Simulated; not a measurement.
# AlF₃ + SiHF₃: a complex and its separated parts

Aim: how far the complex at one end of a reaction step lies below its separated, relaxed parts, level by level.

Program: an electronic-structure code, Gaussian basis. Level of theory: PBE0-D4/def2-TZVP structures, single points in def2-TZVPP, no counterpoise correction. These are calculated values, not measurements.

Levels: SPW92, PBE-D4, BLYP-D4, r2SCAN-D4, B97M-V, PBE0-D4, B3LYP-D4, r2SCAN0-D4, BHLYP-D4, CAM-B3LYP-D4, wB97X-V, wB97M-V, B2PLYP, PBE-QIDH, RPA on PBE, Hartree-Fock, MP2, CCSD, CCSD(T).

Cores are frozen in the correlated methods. B3LYP uses VWN-RPA correlation. B2PLYP carries no dispersion term here.

94 further runs of the same task are left out: 94 set aside as unsound or not needed.

**1. The starting structure**

The complex: 9 atoms, charge 0, spin multiplicity 1.

Atoms are counted from 1 here; the program's logs count them from 0.

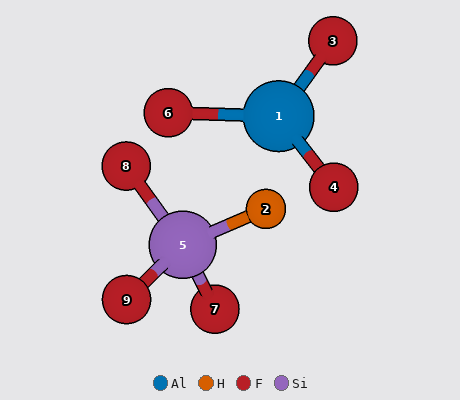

The starting geometry (aluminium blue, hydrogen orange, fluorine red, silicon purple); atoms are numbered from 1 in the order of the file.

As a file:

```xyz
9
charge 0, multiplicity 1
Al   -1.6419   -0.4324   -0.6522
H     0.4545    0.0301   -0.6322
F    -1.4276   -1.9179   -1.2919
F    -2.0306    0.8304   -1.6093
Si    1.3274    0.3496    0.5245
F    -1.6419   -0.2450    0.9753
F     2.7578    0.5935   -0.0636
F     1.3729   -0.8560    1.5154
F     0.8293    1.6479    1.2338
```

Its parts: AlF₃ holds atoms 1, 3, 4, 6; SiHF₃ holds atoms 2, 5, 7, 8, 9. Each part counts its atoms afresh in its own runs.

**2. Relaxing AlF₃ alone**

Contents of relax-a/in.yaml:

```yaml
crystal:
  periodic: [false, false, false]
  atoms:
    - {symbol: Al, position_ang: [-1.641892, -0.432440, -0.652193]}
    - {symbol: F, position_ang: [-1.427573, -1.917938, -1.291936]}
    - {symbol: F, position_ang: [-2.030649, 0.830373, -1.609251]}
    - {symbol: F, position_ang: [-1.641908, -0.245019, 0.975339]}
basis:
  gaussian: {orbitals: def2-TZVP}
hamiltonian: {xc: pbe0, dispersion: d4}
relax: {f_tol: 0.005, max_steps: 200}
```

Launch:

```
dft run in.yaml --threads 4 --pin off --events-out ev --progress --plain --max-ram 46080MiB --backend cpu
```

Further steps of the session: Relaxing SiHF₃ alone; SPW92/def2-TZVPP; PBE-D4/def2-TZVPP; BLYP-D4/def2-TZVPP; r2SCAN-D4/def2-TZVPP; B97M-V/def2-TZVPP; PBE0-D4/def2-TZVPP; B3LYP-D4/def2-TZVPP; r2SCAN0-D4/def2-TZVPP; BHLYP-D4/def2-TZVPP; CAM-B3LYP-D4/def2-TZVPP; wB97X-V/def2-TZVPP; wB97M-V/def2-TZVPP; B2PLYP/def2-TZVPP; PBE-QIDH/def2-TZVPP; RPA on PBE/def2-TZVPP; CCSD(T)/def2-TZVPP; CCSD(T)/def2-QZVPP; Vibrations of AlF₃; Vibrations of SiHF₃.

What does the calculation give? Wanted: complex less parts, CCSD(T)/def2-TZVPP; with zero-point energy; largest T1 diagnostic.

**Answer**, as computed:

| quantity | value |
| --- | --- |
| complex less parts, CCSD(T)/def2-TZVPP | -0.070 eV |
| with zero-point energy | -0.044 eV |
| largest T1 diagnostic | 0.013 |

What this shows: At CCSD(T) the complex lies 0.070 eV below its parts. Among the functionals PBE-QIDH lands nearest to CCSD(T) (+0.011 eV) and SPW92 farthest (-0.188 eV). Mean unsigned error by rung: LDA 0.188, GGA 0.067, meta-GGA 0.101, hybrid 0.060, range-separated hybrid 0.041, double hybrid 0.033 eV. PBE-D4 gives a relative energy 0.082 eV too low, an error of 118 % of the reference. No counterpoise was applied, and triple zeta lacks some correlation, so the CCSD(T) reference has a basis error of its own, and close matches with it are partly luck.

Time and hardware: 160 of the runs behind this (inputs of 4 to 9 atoms) took 0.15 to 97 s of wall time each (median 2 s), on 4 threads of AMD EPYC 7R13, plus one NVIDIA H100 GPU for 16 of the runs. Among them: PBE-D4/def2-TZVPP (7 runs, 4 to 9 atoms), 0.3 to 3.9 s each on 4 threads; B3LYP-D4/def2-TZVPP (7 runs, 4 to 9 atoms), 0.45 to 5.5 s each on 4 threads; r2SCAN-D4/def2-TZVPP (7 runs, 4 to 9 atoms), 0.75 to 8.1 s each on 4 threads; wB97M-V/def2-TZVPP (7 runs, 4 to 9 atoms), 1.1 to 10 s each on 4 threads; CCSD(T)/def2-TZVPP (7 runs, 4 to 9 atoms), 1.9 to 8.5 s each on 4 threads, plus one NVIDIA H100 GPU for 3 of the runs; PBE0-D4/def2-TZVP (2 runs, 9 atoms), 42 s each on one NVIDIA H100 GPU, with 4 threads. The times give a sense of scale, and aren't a controlled comparison. The hosts and some GPUs were shared with other jobs. The program was a development build.
